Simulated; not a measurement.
**CsCd: a trial structure relaxed**

Aim: relax CsCd from this start, caesium chloride type (Pm-3m, No. 221), and see where it ends.

Method: DFT PBE, scalar-relativistic, plane waves, PAW.

## (1) Starting point

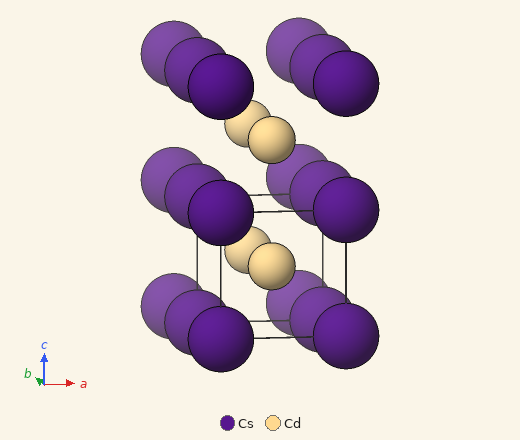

Start, viewed slightly off an axis; caesium purple, cadmium orange. 1×2×2 cells are drawn. Atoms on the faces are drawn again on the opposite ones.

Structure file:

```cif
data_structure
_symmetry_space_group_name_H-M 'Pm-3m'
_symmetry_Int_Tables_number 221
_cell_length_a 4.1442
_cell_length_b 4.1442
_cell_length_c 4.1442
_cell_angle_alpha 90.000
_cell_angle_beta 90.000
_cell_angle_gamma 90.000
_cell_volume 71.18
loop_
_atom_site_label
_atom_site_type_symbol
_atom_site_symmetry_multiplicity
_atom_site_Wyckoff_symbol
_atom_site_fract_x
_atom_site_fract_y
_atom_site_fract_z
_atom_site_occupancy
Cs1 Cs 1 a 0.00000 0.00000 0.00000 1
Cd1 Cd 1 b 0.50000 0.50000 0.50000 1
```

## (2) A first look at the start

Contents of input.yaml:

```yaml
crystal:
  lattice:
    - [4.1442467714, 0.0, 0.0]
    - [0.0, 4.1442467714, 0.0]
    - [0.0, 0.0, 4.1442467714]
  atoms:
    - { symbol: Cs, position: [0.0, 0.0, 0.0] }
    - { symbol: Cd, position: [0.5, 0.5, 0.5] }
basis:
  ecutwfc: 420
kpoints:
  mp_grid: { grid: [4, 4, 4] }
hamiltonian:
  xc: pbe
scf:
  occupations: { method: gaussian, width: 0.1 }
  lower_state_search: "off"
output:
  forces: true
  stress: true
  eigenvalues: true
```

Command:

```sh
> dft run input.yaml --threads 1 --pin off --max-ram 2560MiB --backend cpu --events-out ev --progress --plain --runs-dir out
```

The program printed, shortened:

```text
Warning: RAYON_NUM_THREADS=1 ignored (pool sized by the plan → 1); use --threads N
[...]
Pseudopotentials: kind: paw
Pseudopotential: Cs, paw, valence charge 9, recommended cutoff 420 eV (normal), Cs.paw
Pseudopotential: Cd, paw, valence charge 20, recommended cutoff 420 eV (normal), Cd.paw
Functional definition: PBE
[...]
Crystal: 2 atoms, lattice volume = 71.177 Å³
Basis set: ecut = 420 eV, 1357 PW (Γ), exchange–correlation on 60×60×60 points (8 copies of the dense FFT grid, shifted against one another)
Bands: 19, of which v1, the nominal top of the filled ones, is band 15 counted from 1 (14 counted from 0)
Symmetry: 48 space group operations
Space group: Pm-3m (ITA 221), of the structure as read, at distance tolerance 4.1e-5 Å
k-points: 10 of 64
[...]
SCF iter   1: F=—  HF=-13924.730451 eV  |F-HF|=—  |Δ(HF+E_count)|=         —  Δρ=1.14e-3  dr2=9.23e-4  ethr=1.77e-3  ⟨swp⟩=5.4  Hψ=891  notcnv=0
[...]
SCF iter   6: F=-13924.731266 eV  HF=-13924.731266 eV  |F-HF|=1.18e-9  |Δ(HF+E_count)|=   6.81e-9  Δρ=2.80e-6  dr2=7.67e-9  ethr=3.45e-10  ⟨swp⟩=5.9  Hψ=836  notcnv=0
[...]
SCF converged after 6 iterations
Free energy (F): -13924.731266 eV
[...]
E sigma→0 (E₀):  -13924.721081 eV
Entropy (-TS):   -0.020371 eV (-10.185 meV/atom)
Fermi energy:    9.332707 eV
[...]
--- Forces (eV/Å), atoms counted from 1 ---
  atom   1  Cs    -0.00000000    -0.00000000     0.00000000
  atom   2  Cd     0.00000000    -0.00000000     0.00000000
[...]
--- Stress (GPa, compression-positive) ---
        6.034953      -0.000000       0.000000
       -0.000000       6.034953       0.000000
        0.000000       0.000000       6.034953
  P = ⅓ Tr σ = 6.0350 GPa (60.350 kbar)
--- Band table (eV; the first three rows and the last of 10) ---
  k-point 0: bands = ["-93.8357", "-54.8842", "-54.8842", "-54.8842", "-13.5616", "-0.1188", "-0.1188", "-0.1188", "0.1945", "0.1945", "0.3129", "0.3129", "0.3129", "4.2967", "10.9390", "10.9390", "13.4929", "13.4929", "13.4929"]
[...]
```

Run time: 1.1 s. Hardware: 1 thread of Arm Neoverse V1, shared host; peak memory 0.3 GiB.

Read-out: pressure 6.0 GPa, largest force 0.00 eV/Å, gap on this mesh none (metal). Stress or forces are large, so a loose relaxation on a coarse mesh comes first.

## (3) A loose first relaxation

Edit input.yaml of step 2 so:

```diff
@@ -21 +21,6 @@
   eigenvalues: true
+relax:
+  adjacent_minimum: "off"
+  f_tol: 0.04
+  max_steps: 70
+  cell: { stress_tol: 0.4 }
```

Command:

```sh
> dft run input.yaml --threads 1 --pin off --max-ram 2560MiB --backend cpu --events-out ev --progress --plain --runs-dir out
```

The program printed:

```text
Warning: RAYON_NUM_THREADS=1 ignored (pool sized by the plan → 1); use --threads N
Engine: dft, aarch64-unknown-linux-gnu
Pseudopotentials: kind: paw
Pseudopotential: Cs, paw, valence charge 9, recommended cutoff 420 eV (normal), Cs.paw
Pseudopotential: Cd, paw, valence charge 20, recommended cutoff 420 eV (normal), Cd.paw
Functional definition: PBE
  parameter kappa = 0.804
  parameter beta = 0.06672455060314922
  exchange = pbe_x(kappa = kappa, mu = beta*pi^2/3)
  correlation = pbe_c(beta = beta)
Crystal: 2 atoms, lattice volume = 71.177 Å³
Basis set: ecut = 420 eV, 1357 PW (Γ), exchange–correlation on 60×60×60 points (8 copies of the dense FFT grid, shifted against one another)
Bands: 19, of which v1, the nominal top of the filled ones, is band 15 counted from 1 (14 counted from 0)
Symmetry: 48 space group operations
Space group: Pm-3m (ITA 221), of the structure as read, at distance tolerance 4.1e-5 Å
k-points: 10 of 64
Non-local potential: Cs, projectors of the file, l = 0: 3, l = 1: 2, l = 2: 2, l = 3: 2
Non-local potential: Cd, projectors of the file, l = 0: 3, l = 1: 2, l = 2: 2, l = 3: 1
PAW form: soft (Blöchl's): semilocal exchange-correlation on the pseudo side does not see the compensation charge
PAW one-centre angular grid: Cs, 194 points (default); XC on 64 Gauss nodes
PAW one-centre angular grid: Cd, 590 points (default); XC on 64 Gauss nodes
Initial density: superposition of atomic densities (neutral atoms: chi_scale 0, normalization atom), corrected by the library's trained network
Initial wavefunctions: pseudopotential atomic-orbital guess
Functional: x = pbe(κ = 0.804, μ = 0.2195149727645171), c = pbe(β = 0.06672455060314922)
SCF iter   1: F=—  HF=-13924.730451 eV  |F-HF|=—  |Δ(HF+E_count)|=         —  Δρ=1.14e-3  dr2=9.23e-4  ethr=1.77e-3  ⟨swp⟩=5.4  Hψ=891  notcnv=0
preconditioner: auto → Resta (q_TF=auto, 2.349 Å⁻¹)  ε∞=4.1  [insulator: Δε(μ)=0.267 eV  Ē_g=10.933 eV  σ=0.100 eV  W_gap=0.51  n_scr=18 (ndim 8)  ℏωp=19.2 eV  f_vac=0.000  D(μ)=4.08/eV (n_scr^D=32)  ε∞_Penn≈4.1]
SCF iter   2: F=—  HF=-13924.731075 eV  |F-HF|=—  |Δ(HF+E_count)|=   6.24e-4  Δρ=7.01e-4  dr2=3.59e-4  ethr=3.18e-6  ⟨swp⟩=2.5  Hψ=377  notcnv=0
SCF iter   3: F=—  HF=-13924.731217 eV  |F-HF|=—  |Δ(HF+E_count)|=   1.42e-4  Δρ=1.06e-4  dr2=7.95e-6  ethr=1.24e-6  ⟨swp⟩=2.1  Hψ=288  notcnv=0
SCF iter   4: F=—  HF=-13924.731266 eV  |F-HF|=—  |Δ(HF+E_count)|=   4.82e-5  Δρ=4.61e-5  dr2=1.92e-6  ethr=2.74e-8  ⟨swp⟩=2.2  Hψ=297  notcnv=0
SCF iter   5: F=—  HF=-13924.731266 eV  |F-HF|=—  |Δ(HF+E_count)|=   7.94e-7  Δρ=2.25e-5  dr2=2.94e-7  ethr=6.62e-9  ⟨swp⟩=2.0  Hψ=284  notcnv=0
SCF iter   6: F=-13924.731266 eV  HF=-13924.731266 eV  |F-HF|=1.18e-9  |Δ(HF+E_count)|=   6.85e-9  Δρ=2.80e-6  dr2=7.67e-9  ethr=3.45e-10  ⟨swp⟩=5.9  Hψ=827  notcnv=0
SCF 1 converged in 6 iterations: F = -13924.731266 eV  dr2 = 7.67e-9
relax step   1: F+E_penalty+E_count = -13924.73126644 eV  Δ(F+E_penalty+E_count) = +0.000e0 eV  max|allowed force component| = 1.207e-28 eV/Å  Δτ_max = 0.0000 Å  P = +6.035 GPa  Ω = 71.177 Å³  (6 SCF iters, dr2 threshold 1.00e-7 eV, accepted)
Crystal: 2 atoms, lattice volume = 82.102 Å³
Basis set: ecut = 420 eV, 1575 PW (Γ), exchange–correlation on 60×60×60 points (8 copies of the dense FFT grid, shifted against one another)
Initial density: handed on by an earlier stage of this run
Initial wavefunctions: those handed on with the density
iter 1 solved again at ethr=9.71e-5 eV; its pass at ethr=3.10e-3 eV (dr2=2.82e-2 eV) is discarded
SCF iter   1: F=—  HF=-13925.034488 eV  |F-HF|=—  |Δ(HF+E_count)|=         —  Δρ=4.46e-3  dr2=2.83e-2  ethr=9.71e-5  ⟨swp⟩=1.5  Hψ=1295  notcnv=0
preconditioner: auto → Resta (q_TF=auto, 2.294 Å⁻¹)  ε∞=3.7  [insulator: Δε(μ)=0.108 eV  Ē_g=10.895 eV  σ=0.100 eV  W_gap=0.54  n_scr=18 (ndim 8)  ℏωp=17.9 eV  f_vac=0.000  D(μ)=3.11/eV (n_scr^D=26)  ε∞_Penn≈3.7]
SCF iter   2: F=—  HF=-13925.025509 eV  |F-HF|=—  |Δ(HF+E_count)|=   8.98e-3  Δρ=1.82e-3  dr2=3.72e-3  ethr=9.71e-5  ⟨swp⟩=2.1  Hψ=269  notcnv=0
SCF iter   3: F=—  HF=-13925.024242 eV  |F-HF|=—  |Δ(HF+E_count)|=   1.27e-3  Δρ=6.96e-4  dr2=6.38e-4  ethr=1.28e-5  ⟨swp⟩=1.5  Hψ=250  notcnv=0
SCF iter   4: F=—  HF=-13925.024059 eV  |F-HF|=—  |Δ(HF+E_count)|=   1.83e-4  Δρ=1.43e-4  dr2=1.26e-5  ethr=2.20e-6  ⟨swp⟩=2.0  Hψ=256  notcnv=0
SCF iter   5: F=—  HF=-13925.024067 eV  |F-HF|=—  |Δ(HF+E_count)|=   8.29e-6  Δρ=3.69e-5  dr2=8.41e-7  ethr=4.34e-8  ⟨swp⟩=2.0  Hψ=316  notcnv=0
SCF iter   6: F=-13925.024067 eV  HF=-13925.024067 eV  |F-HF|=9.35e-9  |Δ(HF+E_count)|=   6.55e-8  Δρ=2.83e-6  dr2=6.03e-9  ethr=6.90e-10  ⟨swp⟩=6.8  Hψ=991  notcnv=0
SCF 2 converged in 6 iterations: F = -13925.024067 eV  dr2 = 6.03e-9
relax step   2: F+E_penalty+E_count = -13925.02406696 eV  Δ(F+E_penalty+E_count) = -2.928e-1 eV  max|allowed force component| = 7.494e-30 eV/Å  Δτ_max = 0.0000 Å  P = +2.890 GPa  Ω = 82.102 Å³  energy of the carried Pulay correction = -1.270e-3 eV  (6 SCF iters, dr2 threshold 2.00e-7 eV, accepted)
Crystal: 2 atoms, lattice volume = 94.092 Å³
Basis set: ecut = 420 eV, 1839 PW (Γ), exchange–correlation on 60×60×60 points (8 copies of the dense FFT grid, shifted against one another)
iter 1 solved again at ethr=9.06e-5 eV; its pass at ethr=3.10e-3 eV (dr2=2.63e-2 eV) is discarded
SCF iter   1: F=—  HF=-13925.167117 eV  |F-HF|=—  |Δ(HF+E_count)|=         —  Δρ=3.69e-3  dr2=2.64e-2  ethr=9.06e-5  ⟨swp⟩=1.6  Hψ=1291  notcnv=0
preconditioner: auto → Resta (q_TF=auto, 2.242 Å⁻¹)  ε∞=3.4  [insulator: Δε(μ)=0.199 eV  Ē_g=10.706 eV  σ=0.100 eV  W_gap=0.78  n_scr=18 (ndim 8)  ℏωp=16.7 eV  f_vac=0.000  D(μ)=1.77/eV (n_scr^D=6)  ε∞_Penn≈3.4]
SCF iter   2: F=—  HF=-13925.158689 eV  |F-HF|=—  |Δ(HF+E_count)|=   8.43e-3  Δρ=1.61e-3  dr2=3.93e-3  ethr=9.06e-5  ⟨swp⟩=2.0  Hψ=256  notcnv=0
SCF iter   3: F=—  HF=-13925.157188 eV  |F-HF|=—  |Δ(HF+E_count)|=   1.50e-3  Δρ=5.38e-4  dr2=6.03e-4  ethr=1.36e-5  ⟨swp⟩=1.8  Hψ=255  notcnv=0
SCF iter   4: F=—  HF=-13925.156989 eV  |F-HF|=—  |Δ(HF+E_count)|=   1.99e-4  Δρ=1.27e-4  dr2=1.35e-5  ethr=2.08e-6  ⟨swp⟩=2.0  Hψ=270  notcnv=0
SCF iter   5: F=—  HF=-13925.156983 eV  |F-HF|=—  |Δ(HF+E_count)|=   6.10e-6  Δρ=3.50e-5  dr2=9.12e-7  ethr=4.66e-8  ⟨swp⟩=2.3  Hψ=316  notcnv=0
SCF iter   6: F=-13925.156983 eV  HF=-13925.156983 eV  |F-HF|=9.42e-9  |Δ(HF+E_count)|=   1.09e-7  Δρ=2.66e-6  dr2=7.38e-9  ethr=6.90e-10  ⟨swp⟩=7.8  Hψ=955  notcnv=0
SCF 3 converged in 6 iterations: F = -13925.156983 eV  dr2 = 7.38e-9
relax step   3: F+E_penalty+E_count = -13925.15698320 eV  Δ(F+E_penalty+E_count) = -1.329e-1 eV  max|allowed force component| = 2.301e-30 eV/Å  Δτ_max = 0.0000 Å  P = +0.845 GPa  Ω = 94.092 Å³  energy of the carried Pulay correction = -2.472e-3 eV  (6 SCF iters, dr2 threshold 2.00e-7 eV, accepted)
Crystal: 2 atoms, lattice volume = 100.119 Å³
Basis set: ecut = 420 eV, 1935 PW (Γ), exchange–correlation on 60×60×60 points (8 copies of the dense FFT grid, shifted against one another)
iter 1 solved again at ethr=1.50e-5 eV; its pass at ethr=3.10e-3 eV (dr2=4.36e-3 eV) is discarded
SCF iter   1: F=—  HF=-13925.174913 eV  |F-HF|=—  |Δ(HF+E_count)|=         —  Δρ=1.53e-3  dr2=5.36e-3  ethr=1.50e-5  ⟨swp⟩=2.4  Hψ=1297  notcnv=0
preconditioner: auto → Resta (q_TF=auto, 2.219 Å⁻¹)  ε∞=3.4  [insulator: Δε(μ)=0.234 eV  Ē_g=10.552 eV  σ=0.100 eV  W_gap=0.82  n_scr=18 (ndim 8)  ℏωp=16.2 eV  f_vac=0.000  D(μ)=1.50/eV (n_scr^D=6)  ε∞_Penn≈3.4]
SCF iter   2: F=—  HF=-13925.173227 eV  |F-HF|=—  |Δ(HF+E_count)|=   1.69e-3  Δρ=7.36e-4  dr2=9.31e-4  ethr=1.50e-5  ⟨swp⟩=2.0  Hψ=256  notcnv=0
SCF iter   3: F=—  HF=-13925.172839 eV  |F-HF|=—  |Δ(HF+E_count)|=   3.89e-4  Δρ=2.00e-4  dr2=1.19e-4  ethr=3.21e-6  ⟨swp⟩=2.0  Hψ=208  notcnv=0
SCF iter   4: F=—  HF=-13925.172890 eV  |F-HF|=—  |Δ(HF+E_count)|=   5.16e-5  Δρ=6.21e-5  dr2=3.83e-6  ethr=4.10e-7  ⟨swp⟩=2.0  Hψ=257  notcnv=0
SCF iter   5: F=—  HF=-13925.172891 eV  |F-HF|=—  |Δ(HF+E_count)|=   4.07e-7  Δρ=1.75e-5  dr2=2.35e-7  ethr=1.32e-8  ⟨swp⟩=2.5  Hψ=327  notcnv=0
SCF iter   6: F=-13925.172891 eV  HF=-13925.172891 eV  |F-HF|=1.43e-9  |Δ(HF+E_count)|=   2.49e-8  Δρ=1.40e-6  dr2=2.40e-9  ethr=6.90e-10  ⟨swp⟩=6.1  Hψ=885  notcnv=0
SCF 4 converged in 6 iterations: F = -13925.172891 eV  dr2 = 2.40e-9
relax step   4: F+E_penalty+E_count = -13925.17289058 eV  Δ(F+E_penalty+E_count) = -1.591e-2 eV  max|allowed force component| = 1.893e-29 eV/Å  Δτ_max = 0.0000 Å  P = +0.039 GPa  Ω = 100.119 Å³  energy of the carried Pulay correction = -3.014e-3 eV  (6 SCF iters, dr2 threshold 2.00e-7 eV, accepted)
Basis set: ecut = 420 eV, 1935 PW (Γ), exchange–correlation on 64×64×64 points (8 copies of the dense FFT grid, shifted against one another)
Initial wavefunctions: pseudopotential atomic-orbital guess (no wavefunctions were taken with the density)
iter 1 solved again at ethr=3.08e-7 eV; its pass at ethr=3.10e-3 eV (dr2=8.92e-5 eV) is discarded
SCF iter   1: F=—  HF=-13925.187052 eV  |F-HF|=—  |Δ(HF+E_count)|=         —  Δρ=5.79e-4  dr2=7.93e-5  ethr=3.08e-7  ⟨swp⟩=3.0  Hψ=1370  notcnv=0
preconditioner: auto → Resta (q_TF=auto, 2.219 Å⁻¹)  ε∞=3.4  [insulator: Δε(μ)=0.236 eV  Ē_g=10.486 eV  σ=0.100 eV  W_gap=0.82  n_scr=18 (ndim 8)  ℏωp=16.2 eV  f_vac=0.000  D(μ)=1.49/eV (n_scr^D=6)  ε∞_Penn≈3.4]
SCF iter   2: F=—  HF=-13925.187056 eV  |F-HF|=—  |Δ(HF+E_count)|=   3.37e-6  Δρ=2.27e-4  dr2=1.27e-5  ethr=2.73e-7  ⟨swp⟩=2.0  Hψ=324  notcnv=0
SCF iter   3: F=—  HF=-13925.187087 eV  |F-HF|=—  |Δ(HF+E_count)|=   3.13e-5  Δρ=9.52e-5  dr2=2.07e-6  ethr=4.37e-8  ⟨swp⟩=2.0  Hψ=206  notcnv=0
SCF iter   4: F=—  HF=-13925.187058 eV  |F-HF|=—  |Δ(HF+E_count)|=   2.91e-5  Δρ=4.97e-6  dr2=2.23e-8  ethr=7.13e-9  ⟨swp⟩=2.0  Hψ=257  notcnv=0
SCF iter   5: F=-13925.187058 eV  HF=-13925.187058 eV  |F-HF|=3.64e-12  |Δ(HF+E_count)|=   4.66e-9  Δρ=8.60e-7  dr2=7.69e-10  ethr=4.41e-12  ⟨swp⟩=3.2  Hψ=789  notcnv=0
SCF 5 converged in 5 iterations: F = -13925.187058 eV  dr2 = 7.69e-10
relax step   5: F+E_penalty+E_count = -13925.18705783 eV  Δ(F+E_penalty+E_count) = -1.417e-2 eV  max|allowed force component| = 1.052e-29 eV/Å  Δτ_max = 0.0000 Å  P = +0.383 GPa  Ω = 100.119 Å³  stress off target by 3.83e-1 GPa  SCF on the basis re-selected at this cell (its energy is not comparable with the rows above)  (5 SCF iters)
basis re-selected at this cell: Δ(F+E_penalty+E_count) = -1.417e-2 eV, ΔP = +0.344 GPa vs the last step (what re-selecting the basis moved, of the pressure what is left beyond the Pulay correction that the steps carried, after the strain that the cell walked since its last selection, with what the two solves' SCF thresholds leave and, on support functions, any second-order correction that the steps lacked; it is no measure of the basis error at this ecutwfc). The dense FFT grid was sized anew with the basis: this SCF ran on 32×32×32 points, the steps before it on 30×30×30, so part of this shift can come from that change (see relax.cell in the input reference). This SCF's stress stands 3.83e-1 GPa from its target on what of the cell is left free (relax.cell.stress_tol is 4.00e-1 GPa) and its largest allowed force component is 1.05e-29 eV/Å (relax.f_tol is 4.00e-2 eV/Å): within both
SCF converged after 5 iterations
Free energy (F): -13925.187058 eV
Harris-Foulkes:  -13925.187058 eV  (|F-HF|=3.64e-12)
Internal energy: -13925.179630 eV  (E = F + TS)
E sigma→0 (E₀):  -13925.183344 eV
Entropy (-TS):   -0.007427 eV (-3.714 meV/atom)
Fermi energy:    6.078811 eV
--- Per-component energies (eV) ---
  E_band       = -617.674721
  E_kinetic    = 647.314070
  E_local      = -4722.592735  (includes V_loc(G=0)·N_el)
  E_nonlocal   = 61.799086
  E_hartree    = 2151.438948
  E_xc         = -350.147605
  E_vxc        = -346.757989  (∫ρ·V_xc dr)
  E_paw        = -9149.267910  (= ΣΔE_a)
  E_vpaw       = -560.315796  (= ΣTr[D̂ρ^β])
  E_aug_tail   = 0.000012  (compensation charges beyond the density's cutoff)
  E_ewald      = -2563.723496
  E_smearing   = -0.007427  (= −TS)
  E_closure    = 0.000000  (closes the sum)
  Σ components = -13925.187058   (vs F -13925.187058, Δ=0.00e0)
--- Forces (eV/Å), atoms counted from 1 ---
  atom   1  Cs     0.00000000     0.00000000     0.00000000
  atom   2  Cd    -0.00000000     0.00000000    -0.00000000
  max |Σ_I F_I| component: 2.10e-29 eV/Å
--- Stress (GPa, compression-positive) ---
        0.383065       0.000000       0.000000
        0.000000       0.383065       0.000000
        0.000000       0.000000       0.383065
  P = ⅓ Tr σ = 0.3831 GPa (3.831 kbar)
--- Band table (eV; the first three rows and the last of 10) ---
  k-point 0: bands = ["-97.0355", "-58.0868", "-58.0868", "-58.0868", "-17.0379", "-3.7554", "-3.7554", "-3.7554", "-2.9174", "-2.9174", "-2.8812", "-2.8812", "-2.8812", "1.5557", "7.7630", "7.7630", "9.0765", "9.0765", "9.0765"]
  k-point 1: bands = ["-97.0355", "-58.0868", "-58.0868", "-58.0868", "-17.0283", "-3.9726", "-3.7579", "-3.7579", "-2.9152", "-2.8850", "-2.8800", "-2.8602", "-2.8602", "2.0816", "6.3701", "8.0040", "8.5318", "8.5318", "9.5783"]
  k-point 2: bands = ["-97.0355", "-58.0868", "-58.0868", "-58.0868", "-17.0186", "-4.1681", "-3.7605", "-3.7605", "-2.9130", "-2.8789", "-2.8552", "-2.8388", "-2.8388", "2.8889", "4.9061", "8.1155", "8.1155", "8.3366", "11.1489"]
  k-point 9: bands = ["-97.0355", "-58.0868", "-58.0868", "-58.0868", "-16.9825", "-4.0674", "-4.0674", "-4.0674", "-2.8406", "-2.8406", "-2.8212", "-2.8212", "-2.8212", "3.8699", "5.7167", "5.7167", "5.7167", "10.9769", "10.9769"]
--- Relaxed structure (4 steps of the walk, 4 accepted, 1 SCFs on fresh bases) ---
  F+E_penalty+E_count = -13925.18705783 eV   max|allowed force component| = 1.052e-29 eV/Å   (the final SCF, on the basis selected at the relaxed cell)
  cell:  # Å, volume = 100.1186 Å³
    - [4.643423361465684, 3.402476235084116e-33, -4.622231866529366e-33]
    - [3.402476235084116e-33, 4.643423361465684, 2.5679065925163143e-34]
    - [-5.3926038442842604e-33, 2.5679065925163143e-34, 4.643423361465684]
  atoms:
    - { symbol: Cs, position: [-1.9363490023913267e-34, -6.196316807736778e-35, -7.745396009371586e-36] }
    - { symbol: Cd, position: [0.5, 0.5, 0.5] }
```

Wall time 5.7 s (1 thread of Arm Neoverse V1, shared host); peak memory 0.33 GiB.

The steps of the relaxation:

```
step  energy from step 1 (eV/cell)  largest force component (eV/Å)  pressure (GPa)  volume (Å³)
   1                        0.0000                          0.0000            6.03        71.18
   2                       -0.2928                          0.0000            2.89        82.10
   3                       -0.4257                          0.0000            0.84        94.09
   4                       -0.4416                          0.0000            0.04       100.12
   5                       -0.4558                          0.0000            0.38       100.12
```

Step 1 is the start. Step 5 repeats the geometry before it on a plane-wave basis chosen anew for that cell, so its energy need not be comparable with the rows above.

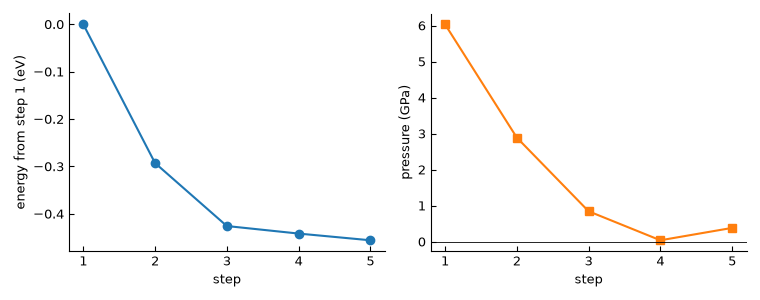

Energy and pressure along the relaxation.

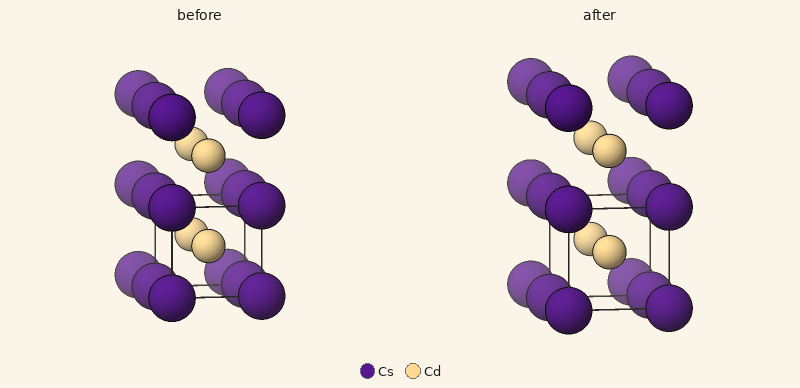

Before and after, at one scale.

|  | before | after | change |
| --- | --- | --- | --- |
| a (Å) | 4.144 | 4.643 | +12.0 % |
| b (Å) | 4.144 | 4.643 | +12.0 % |
| c (Å) | 4.144 | 4.643 | +12.0 % |
| volume (Å³/atom) | 35.59 | 50.06 | +40.7 % |
| shortest distance (Å) | 3.589 | 4.021 | +12.0 % |
| space group (0.01 Å) | Pm-3m | Pm-3m | same |

The run keeps the 48 symmetry operations of the start, so it could not have lowered the symmetry.

(Continued in part 2 of 2.)
